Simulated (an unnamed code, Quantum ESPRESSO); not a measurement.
# honeycomb CdO, layer by layer, part 2 of 8

Wanted: polarisability and band edges of honeycomb CdO, layer by layer.

Quantum ESPRESSO 7.5; plane-wave DFT, PBE, GBRV ultrasoft pseudopotentials; geometry by the unnamed code with PAW datasets.

So far: Set-up; Relaxation with the unnamed code, 1 layer.

## Step 3: Self-consistent run, 1 layer: no field

The zero-field run is the reference. tefield and dipfield are on already, so that all runs share k-points and boundary.

Level of this step: plane-wave DFT, PBE, GBRV ultrasoft pseudopotentials (Quantum ESPRESSO 7.5).

Input file n1.f0.in:

```
&control
  prefix = 'n1.f0'
  outdir = './out'
  pseudo_dir = './pseudo'
  calculation = 'scf'
  tprnfor = .true.
  tefield = .true.
  dipfield = .true.
/
&system
  ibrav = 0
  nat = 2
  ntyp = 2
  ecutwfc = 40
  ecutrho = 200
  occupations = 'smearing'
  smearing = 'fd'
  degauss = 0.004
  edir = 3
  emaxpos = 0.97
  eopreg = 0.04
  eamp = 0.0
  nbnd = 13
/
&electrons
  conv_thr = 1e-09
  mixing_beta = 0.4
  electron_maxstep = 120
  mixing_mode = 'plain'
/
ATOMIC_SPECIES
  O   15.9990  o_pbe_v1.2.uspp.F.UPF
  Cd  112.4140  cd_pbe_v1.uspp.F.UPF
CELL_PARAMETERS angstrom
  3.66608823666294 -0.00000000000000 0.00000000000000
  -1.83304411833147 3.17492554546540 0.00000000000000
  0.00000000000000 0.00000000000000 17.00000000000000
ATOMIC_POSITIONS crystal
  O   0.666666666667 0.333333333333 0.500000107428
  Cd  0.333333333333 0.666666666667 0.499999892572
K_POINTS automatic
  12 12 1 0 0 0
```

Command:

```bash
> OMP_NUM_THREADS=1 mpirun -n 4 pw.x -nk 4 -in n1.f0.in > n1.f0.out
```

What it wrote:

```text
Program PWSCF v.7.5 starts
[citation notice left out]

     Parallel version (MPI & OpenMP), running on       4 processor cores
     Number of MPI processes:                 4
     Threads/MPI process:                     1

     MPI processes distributed on     1 nodes
[...]
Current dimensions of program PWSCF are:
     Max number of different atomic species (ntypx) = 10
     Max number of k-points (npk) =  40000
     Max angular momentum in pseudopotentials (lmaxx) =  4
     Presently no symmetry can be used with electric field

     K-points division:     npool     =       4
     Subspace diagonalization in iterative solution of the eigenvalue problem:
     a serial algorithm will be used

     G-vector sticks info
     --------------------
     sticks:   dense  smooth     PW     G-vecs:    dense   smooth      PW
     Sum         661     517    163                63781    45501    8407

     Using Slab Decomposition

     bravais-lattice index     =            0
     lattice parameter (alat)  =       6.9279  a.u.
     unit-cell volume          =    1335.3096 (a.u.)^3
     number of atoms/cell      =            2
     number of atomic types    =            2
     number of electrons       =        18.00
     number of Kohn-Sham states=           13
     kinetic-energy cutoff     =      40.0000  Ry
     charge density cutoff     =     200.0000  Ry
     scf convergence threshold =      1.0E-09
     mixing beta               =       0.4000
     number of iterations used =            8  plain     mixing
     Exchange-correlation= SLA  PW   PBE  PBE
                           (   1   4   3   4   0   0   0)

     celldm(1)=   6.927903  celldm(2)=   0.000000  celldm(3)=   0.000000
     celldm(4)=   0.000000  celldm(5)=   0.000000  celldm(6)=   0.000000

     crystal axes: (cart. coord. in units of alat)
               a(1) = (   1.000000  -0.000000   0.000000 )
               a(2) = (  -0.500000   0.866025   0.000000 )
               a(3) = (   0.000000   0.000000   4.637095 )

     reciprocal axes: (cart. coord. in units 2 pi/alat)
               b(1) = (  1.000000  0.577350 -0.000000 )
               b(2) = (  0.000000  1.154701 -0.000000 )
               b(3) = ( -0.000000 -0.000000  0.215652 )

     PseudoPot. # 1 for O  read from file:
     ./pseudo/o_pbe_v1.2.uspp.F.UPF
     Pseudo is Ultrasoft + core correction, Zval =  6.0
     Generated by new atomic code, or converted to UPF format
     Using radial grid of  737 points,  5 beta functions with:
                l(1) =   0
                l(2) =   0
                l(3) =   1
                l(4) =   1
                l(5) =   2
     Q(r) pseudized with  8 coefficients,  rinner =    0.900   0.900   0.900
                                                       0.900   0.900

     PseudoPot. # 2 for Cd read from file:
     ./pseudo/cd_pbe_v1.uspp.F.UPF
     Pseudo is Ultrasoft + core correction, Zval = 12.0
     Generated by new atomic code, or converted to UPF format
     Using radial grid of  889 points,  6 beta functions with:
                l(1) =   0
                l(2) =   0
                l(3) =   1
                l(4) =   1
                l(5) =   2
                l(6) =   2
     Q(r) pseudized with  6 coefficients,  rinner =    1.000   1.000   1.000
                                                       1.000   1.000

     atomic species   valence    mass     pseudopotential
     O                 6.00    15.99900     O ( 1.00)
     Cd               12.00   112.41400     Cd( 1.00)

     No symmetry found

   Cartesian axes

     site n.     atom                  positions (alat units)
         1        O      tau(   1) = (   0.5000000   0.2886751   2.3185481  )
         2        Cd     tau(   2) = (  -0.0000000   0.5773503   2.3185471  )

     number of k points=    74  Fermi-Dirac smearing, width (Ry)=  0.0040
                       cart. coord. in units 2pi/alat
        k(    1) = (   0.0000000   0.0000000   0.0000000), wk =   0.0138889
        k(    2) = (   0.0000000   0.0962250   0.0000000), wk =   0.0277778
        k(    3) = (   0.0000000   0.1924501   0.0000000), wk =   0.0277778
        k(    4) = (   0.0000000   0.2886751   0.0000000), wk =   0.0277778
        k(    5) = (   0.0000000   0.3849002   0.0000000), wk =   0.0277778
        k(    6) = (   0.0000000   0.4811252   0.0000000), wk =   0.0277778
        k(    7) = (   0.0000000  -0.5773503   0.0000000), wk =   0.0138889
        k(    8) = (   0.0833333   0.0481125   0.0000000), wk =   0.0277778
        k(    9) = (   0.0833333   0.1443376   0.0000000), wk =   0.0277778
        k(   10) = (   0.0833333   0.2405626   0.0000000), wk =   0.0277778
[...]
k(   74) = (  -0.5000000  -0.8660254   0.0000000), wk =   0.0138889

     Dense  grid:    63781 G-vectors     FFT dimensions: (  32,  32, 150)

     Smooth grid:    45501 G-vectors     FFT dimensions: (  27,  27, 135)

     Check: negative core charge=   -0.000001

     Initial potential from superposition of free atoms

     starting charge      17.5000, renormalised to      18.0000

     negative rho (up, down):  2.306E-02 0.000E+00

     Adding external electric field

     Computed dipole along edir(3) :
        Dipole               -0.0000 Ry au,         -0.0000 Debye
        Dipole field         -0.0000 Ry au,

        Potential amp.        0.0000 Ry
        Total length         30.8403 bohr

     Starting wfcs are   13 randomized atomic wfcs

     Self-consistent Calculation

     iteration #  1     ecut=    40.00 Ry     beta= 0.40
     Davidson diagonalization with overlap
     ethr =  1.00E-02,  avg # of iterations =  7.6

     negative rho (up, down):  2.275E-02 0.000E+00

     Adding external electric field

     Computed dipole along edir(3) :
        Dipole                0.0000 Ry au,          0.0000 Debye
        Dipole field          0.0000 Ry au,

        Potential amp.       -0.0000 Ry
        Total length         30.8403 bohr

     total energy              =    -146.88067047 Ry
     estimated scf accuracy    <       0.33251708 Ry

     iteration #  2     ecut=    40.00 Ry     beta= 0.40
[...]
negative rho (up, down):  2.292E-02 0.000E+00

[...]
Dipole                0.0002 Ry au,          0.0004 Debye
[...]
total energy              =    -146.96613575 Ry
     estimated scf accuracy    <       0.12699872 Ry

     iteration #  3     ecut=    40.00 Ry     beta= 0.40
[...]
negative rho (up, down):  2.326E-02 0.000E+00

[...]
Dipole               -0.0001 Ry au,         -0.0004 Debye
[...]
total energy              =    -146.98397988 Ry
     estimated scf accuracy    <       0.00718422 Ry

     iteration #  4     ecut=    40.00 Ry     beta= 0.40
[...]
negative rho (up, down):  2.344E-02 0.000E+00

[...]
Dipole                0.0001 Ry au,          0.0002 Debye
[...]
total energy              =    -146.98439154 Ry
     estimated scf accuracy    <       0.00050204 Ry

     iteration #  5     ecut=    40.00 Ry     beta= 0.40
[...]
negative rho (up, down):  2.350E-02 0.000E+00

[...]
Dipole               -0.0001 Ry au,         -0.0002 Debye
[...]
total energy              =    -146.98450252 Ry
     estimated scf accuracy    <       0.00001915 Ry

     iteration #  6     ecut=    40.00 Ry     beta= 0.40
[...]
negative rho (up, down):  2.354E-02 0.000E+00

[...]
Dipole                0.0000 Ry au,          0.0001 Debye
[...]
total energy              =    -146.98451777 Ry
     estimated scf accuracy    <       0.00000447 Ry

     iteration #  7     ecut=    40.00 Ry     beta= 0.40
[...]
negative rho (up, down):  2.355E-02 0.000E+00

[...]
Dipole               -0.0000 Ry au,         -0.0000 Debye
[...]
total energy              =    -146.98451830 Ry
     estimated scf accuracy    <       0.00000044 Ry

     iteration #  8     ecut=    40.00 Ry     beta= 0.40
[...]
negative rho (up, down):  2.355E-02 0.000E+00

[...]
Dipole                0.0000 Ry au,          0.0000 Debye
[...]
total energy              =    -146.98451850 Ry
     estimated scf accuracy    <       0.00000003 Ry

     iteration #  9     ecut=    40.00 Ry     beta= 0.40
[...]
negative rho (up, down):  2.355E-02 0.000E+00

[...]
Dipole               -0.0000 Ry au,         -0.0000 Debye
[...]
total energy              =    -146.98451852 Ry
     estimated scf accuracy    <          1.8E-09 Ry

     iteration # 10     ecut=    40.00 Ry     beta= 0.40
[...]
negative rho (up, down):  2.356E-02 0.000E+00

[...]
Dipole               -0.0000 Ry au,         -0.0000 Debye
[...]
End of self-consistent calculation

          k = 0.0000 0.0000 0.0000 (  5639 PWs)   bands (ev):

   -19.6477 -10.4375 -10.4375  -9.5204  -9.5204  -9.4678  -4.8327  -3.0412
    -3.0412  -2.2662   0.9676   1.4438   2.5219

          k = 0.0000 0.0962 0.0000 (  5634 PWs)   bands (ev):

   -19.6316 -10.4280 -10.3959  -9.5460  -9.5231  -9.4517  -4.7590  -3.4881
    -3.1461  -1.8295   1.0324   1.5502   2.6376

          k = 0.0000 0.1925 0.0000 (  5664 PWs)   bands (ev):

   -19.5877 -10.3885 -10.2775  -9.6132  -9.5304  -9.4088  -4.5579  -4.2160
    -3.4318  -1.1200   1.2221   1.8681   2.8930

          k = 0.0000 0.2887 0.0000 (  5690 PWs)   bands (ev):

   -19.5280 -10.2997 -10.1031  -9.6987  -9.5403  -9.3492  -4.9954  -4.2830
    -3.8233  -0.3293   1.5247   2.3940   3.3241

          k = 0.0000 0.3849 0.0000 (  5702 PWs)   bands (ev):

   -19.4686 -10.1622  -9.9105  -9.7781  -9.5502  -9.2801  -5.7356  -4.2213
    -4.0065   0.5173   1.9199   3.1203   3.9306

          k = 0.0000 0.4811 0.0000 (  5726 PWs)   bands (ev):

   -19.4254 -10.0223  -9.8330  -9.7549  -9.5575  -9.2092  -6.3044  -4.5208
    -3.8027   1.3599   2.3416   3.7835   4.1297

[...]
the Fermi energy is    -2.6248 ev

!    total energy              =    -146.98451852 Ry
     estimated scf accuracy    <          7.0E-10 Ry
     smearing contrib. (-TS)   =      -0.00000129 Ry
     internal energy E=F+TS    =    -146.98451723 Ry

     The total energy is F=E-TS. E is the sum of the following terms:
     one-electron contribution =    -460.52188445 Ry
     hartree contribution      =     239.48239275 Ry
     xc contribution           =     -46.64944825 Ry
     ewald contribution        =     120.70442273 Ry
     electric field correction =       0.00000000 Ry

     convergence has been achieved in  10 iterations

     negative rho (up, down):  2.356E-02 0.000E+00

     Forces acting on atoms (cartesian axes, Ry/au):

     atom    1 type  1   force =     0.00000181   -0.00000122    0.00000015
     atom    2 type  2   force =    -0.00000181    0.00000122   -0.00000015

     Total force =     0.000003     Total SCF correction =     0.000011
     SCF correction compared to forces is large: reduce conv_thr to get better values

[...]
=------------------------------------------------------------------------------=
   JOB DONE.
=------------------------------------------------------------------------------=
```

Read from the output:

| Property | Result |
| --- | --- |
| free energy | -1999.8263 eV |
| Fermi energy | -2.625 eV |
| dipole along the normal | 0 e·Å |
| valence top, on the run's zero | -3.041 eV |
| conduction bottom, on the run's zero | -2.266 eV |
| gap by band count | 0.7750 eV |

The run needed 10 iterations to bring the estimated error under 1e-09 Ry.

## Step 4: Potential by pp.x, 1 layer

plot_num = 11 writes the bare and Hartree potential. It leaves out exchange and correlation, which fade slowly, so it flattens close to the surface.

Input file n1.f0.pot.in:

```
&inputpp
  prefix = 'n1.f0'
  outdir = './out'
  filplot = 'n1.f0.pot.dat'
  plot_num = 11
/
```

Command:

```bash
> OMP_NUM_THREADS=1 mpirun -n 4 pp.x -in n1.f0.pot.in > n1.f0.pot.out
```

What it wrote:

```text
[banner, memory and clock lines left out]
Program POST-PROC v.7.5 starts

          URL

     ./out/n1.f0.save/

     IMPORTANT: XC functional enforced from input :
     Exchange-correlation= PBE
                           (   1   4   3   4   0   0   0)
     Any further DFT definition will be discarded
     Please, verify this is what you really want

     Check: negative core charge=   -0.000001

     negative rho (up, down):  2.356E-02 0.000E+00

     Adding external electric field

     Computed dipole along edir(3) :
        Dipole               -0.0000 Ry au,         -0.0000 Debye
        Dipole field         -0.0000 Ry au,

        Potential amp.        0.0000 Ry
        Total length         30.8403 bohr

     Calling punch_plot, plot_num =  11

     Adding external electric field

     Computed dipole along edir(3) :
        Dipole               -0.0000 Ry au,         -0.0000 Debye
        Dipole field         -0.0000 Ry au,

        Potential amp.        0.0000 Ry
        Total length         30.8403 bohr

     Writing data to file  n1.f0.pot.dat
     Message from routine chdens:
     namelist plot not found or invalid, exiting
```

This step gave:

```
slope of the potential above                                          : 4.48e-5 eV/Å
upper vacuum line continued to the top atoms, over the valence top    : 5.017 eV
slope of the potential below                                          : -3.90e-5 eV/Å
lower vacuum line continued to the bottom atoms, over the valence top : 5.017 eV
vacuum level at the upper face over the valence top of the mesh       : 5.017 eV
vacuum level at the lower face over the valence top of the mesh       : 5.017 eV
```

Electrostatic potential energy of an electron, with the sawtooth; zero at the highest filled level of the SCF mesh. The potential energy, planar mean by z:

```
z (Å)  potential energy, planar mean (eV)
    0                                5.02
    1                                5.02
    2                                5.02
    3                                5.02
    4                                5.02
    5                                5.02
    6                                4.99
    7                                4.53
    8                               -4.47
    9                               -4.47
   10                                4.53
   11                                4.99
   12                                5.02
   13                                5.02
   14                                5.02
   15                                5.02
   16                                5.02
```

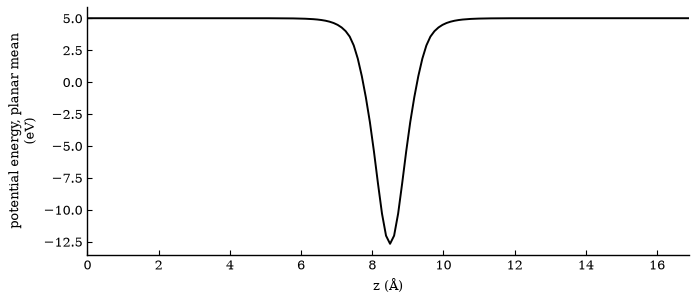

Potential energy, planar mean against z.

## Step 5: Self-consistent run, 1 layer: field 0.1 V/Å

eamp is the field in Hartree atomic units (1 a.u. = 51.42 V/Å). With dipfield on, it is the field in the vacuum beside an isolated sheet. The run starts from the density of the one before.

n1.f1.in is the input of step 3 with these lines changed:

```diff
@@ -1,3 +1,3 @@
 &control
-  prefix = 'n1.f0'
+  prefix = 'n1.f1'
   outdir = './out'
@@ -21,3 +21,3 @@
   eopreg = 0.04
-  eamp = 0.0
+  eamp = 0.00194469
   nbnd = 13
@@ -29,2 +29,3 @@
   mixing_mode = 'plain'
+  startingpot = 'file'
 /
```

Command:

```bash
> cp -r out/n1.f0.save out/n1.f1.save
> OMP_NUM_THREADS=1 mpirun -n 4 pw.x -nk 4 -in n1.f1.in > n1.f1.out
```

What it wrote:

```text
[banner, memory and clock lines left out]
Program PWSCF v.7.5 starts
[...]
number of electrons       =        18.00
     number of Kohn-Sham states=           13
     kinetic-energy cutoff     =      40.0000  Ry
     charge density cutoff     =     200.0000  Ry
[...]
number of k points=    74  Fermi-Dirac smearing, width (Ry)=  0.0040
[...]
Dense  grid:    63781 G-vectors     FFT dimensions: (  32,  32, 150)
[...]
The initial density is read from file :
[...]
negative rho (up, down):  2.356E-02 0.000E+00
[...]
Starting wfcs are   13 randomized atomic wfcs
[...]
negative rho (up, down):  2.354E-02 0.000E+00
[...]
estimated scf accuracy    <       0.00038924 Ry
[...]
negative rho (up, down):  2.354E-02 0.000E+00
[...]
estimated scf accuracy    <       0.00002787 Ry
[...]
negative rho (up, down):  2.354E-02 0.000E+00
[...]
estimated scf accuracy    <       0.00000096 Ry
[...]
negative rho (up, down):  2.355E-02 0.000E+00
[...]
estimated scf accuracy    <       0.00000024 Ry
[...]
negative rho (up, down):  2.355E-02 0.000E+00
[...]
estimated scf accuracy    <       0.00000003 Ry
[...]
negative rho (up, down):  2.356E-02 0.000E+00
[...]
estimated scf accuracy    <          5.1E-09 Ry
[...]
negative rho (up, down):  2.356E-02 0.000E+00
[...]
Computed dipole along edir(3) :
        Dipole                0.0290 Ry au,          0.0737 Debye
        Dipole field          0.0003 Ry au,
        E field amplitude [Ha a.u.]:  1.9447E-03
        Potential amp.        0.1031 Ry
        Total length         30.8403 bohr
[...]
the Fermi energy is    -2.6111 ev
!    total energy              =    -146.98457493 Ry
     estimated scf accuracy    <          8.9E-10 Ry
     smearing contrib. (-TS)   =      -0.00000130 Ry
     internal energy E=F+TS    =    -146.98457363 Ry
[...]
one-electron contribution =    -460.52088034 Ry
     hartree contribution      =     239.48135603 Ry
     xc contribution           =     -46.64936725 Ry
     ewald contribution        =     120.70442273 Ry
     electric field correction =      -0.00010480 Ry
     convergence has been achieved in   7 iterations
     negative rho (up, down):  2.356E-02 0.000E+00
[...]
Total force =     0.001728     Total SCF correction =     0.000088
[...]
```

This step gave:

```
free energy                          : -1999.8270 eV
Fermi energy                         : -2.611 eV
dipole along the normal              : 0.01534 e·Å
valence top, on the run's zero       : -3.027 eV
conduction bottom, on the run's zero : -2.253 eV
gap by band count                    : 0.7744 eV
```

## Step 6: Potential by pp.x, 1 layer

Input file n1.f1.pot.in:

```
&inputpp
  prefix = 'n1.f1'
  outdir = './out'
  filplot = 'n1.f1.pot.dat'
  plot_num = 11
/
```

Command:

```bash
> OMP_NUM_THREADS=1 mpirun -n 4 pp.x -in n1.f1.pot.in > n1.f1.pot.out
```

Read from the output:

- slope of the potential above: 0.1000 eV/Å
- upper vacuum line continued to the top atoms, over the valence top: 4.899 eV
- slope of the potential below: 0.09995 eV/Å
- lower vacuum line continued to the bottom atoms, over the valence top: 5.137 eV

The slope in the vacuum is 0.100 eV/Å for an applied 0.10 V/Å, as it should be.

[end of part 2 of 8]

[Logs are printed without paths, hosts, clocks, repeated set-up lines and the standing remarks that a program may print on its own settings, such as how far it seeks lower states.]

[Hosts, paths, dates, database ids (printed as entryN), source tags and the programs' standing remarks are cut or masked in the printed files.]

[Maps of the electrostatic potential energy from the unnamed code leave out the sawtooth potential of an applied field or a dipole correction, so their vacuum need not be flat; planar profiles and work functions include it.]
